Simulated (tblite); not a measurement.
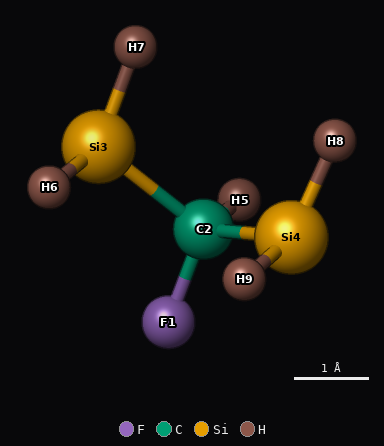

The structure (ball-and-stick view, seen at a tilt; atoms are numbered from 1 in the order of the input).

## Energy and gradient calculation of CH₅FSi₂ (charge +1)

The run: energy and gradient calculation of CH₅FSi₂, charge +1, multiplicity 2. Method and program: GFN1-xTB, U-SCC (tblite 0.8.0).

The geometry is that of the parent species in another charge or spin state. The geometry comes from this level: GFN2-xTB.

The input (job.py):
```python
# GFN1-xTB energy and gradient
import json
import numpy as np
from tblite.interface import Calculator
from tblite.interface import symbols_to_numbers

geometry = """
F     -1.402760     0.908470    -1.281870
C     -0.414680     0.015670    -0.880150
Si     1.150320     0.946830    -0.309270
Si    -0.970000    -0.969810     0.654830
H     -0.223980    -0.628530    -1.743020
H      0.885150     1.833640     0.817210
H      2.214750    -0.009510    -0.022260
H      0.022900    -1.991380     0.972460
H     -1.261710    -0.105370     1.792060
"""
lines = [l.split() for l in geometry.strip().splitlines()]
symbols = [l[0] for l in lines]
numbers = np.array(symbols_to_numbers(symbols))
positions = np.array([l[1:4] for l in lines], float) / 0.5291772

tb = Calculator("GFN1-xTB", numbers, positions, charge=1, uhf=1)
tb.set("verbosity", 0)
tb.set("accuracy", 0.1)
tb.add("spin-polarization", 1.0)
sp = tb.singlepoint()

print(f"E(total): {sp.get('energy') * 2625.4996:.8f} kJ/mol")
eps = np.atleast_2d(sp.get("orbital-energies")) * 27.211386
occ = np.atleast_2d(sp.get("orbital-occupations"))
filled = occ.sum(axis=0) if eps.shape[0] == 1 else occ[0]
homo = np.nonzero(filled > 0.5)[0].max()
print("  MO   occupation   energy/eV")
for i in range(max(0, homo - 4), min(eps.shape[1], homo + 5)):
    print(f"{i + 1:4d} {filled[i]:10.4f} {eps[0, i]:12.4f}")
mu = sp.get("dipole") * 2.541746
print(f"|mu|: {np.linalg.norm(mu):.4f} D, components " + " ".join(f"{c:.4f}" for c in mu))
q = sp.get("charges")
g = sp.get("gradient")
print("atom     charge      dE/dx        dE/dy        dE/dz   (Eh/bohr)")
for i, s in enumerate(symbols):
    print(f"{s:<2}{i + 1:<3} {q[i]:9.4f} {g[i, 0]:12.7f} {g[i, 1]:12.7f} {g[i, 2]:12.7f}")
print(f"gradient norm {np.linalg.norm(g):.6f} Eh/bohr")
out = {k: np.asarray(sp.get(k)).tolist() for k in ("energy", "gradient", "charges", "dipole", "orbital-energies", "orbital-occupations")}
out.update(symbols=symbols, positions=(positions * 0.529177210903).tolist())
json.dump(out, open("results.json", "w"))
```

Run as:
```bash
python job.py
```

Output:
```
E(total): -34272.58844678 kJ/mol
  MO   occupation   energy/eV
   8     1.0000     -18.4291
   9     1.0000     -18.1743
  10     1.0000     -17.8199
  11     1.0000     -17.0873
  12     1.0000     -14.5206
  13     0.0000     -13.9380
  14     0.0000     -11.8681
  15     0.0000     -11.2041
  16     0.0000     -11.1196
|mu|: 1.4884 D, components 1.0305 -1.0399 0.2680
atom     charge      dE/dx        dE/dy        dE/dz   (Eh/bohr)
F 1     -0.2195   -0.0022678   -0.0009957   -0.0069854
C 2      0.0899    0.0020607   -0.0002876    0.0043043
Si3      0.4896    0.0009585   -0.0046453    0.0037460
Si4      0.4907    0.0057230   -0.0002009    0.0013284
H 5      0.1080   -0.0019922    0.0059781    0.0074988
H 6      0.0167   -0.0005970   -0.0031965   -0.0027928
H 7      0.0034   -0.0035861    0.0015707   -0.0013246
H 8      0.0039   -0.0019220    0.0029129   -0.0020138
H 9      0.0172    0.0016229   -0.0011357   -0.0037609
gradient norm 0.017736 Eh/bohr
```

Key numbers:

```csv
quantity,value
outcome,converged
total energy,−13.053740 hartree
basis functions,36
largest force,0.504 eV/Å
hardware,"1 thread of Intel Xeon @ 2.50GHz (Skylake/Cascade Lake), 189 GiB of memory available, shared host"
peak memory,0.067 GiB
```

Cost: the tblite run behind this (9 atoms in its input) took 0.39 s of wall time on one thread of Intel Xeon at 2.5 GHz (Skylake/Cascade Lake). The machine was shared, so the time is rough.
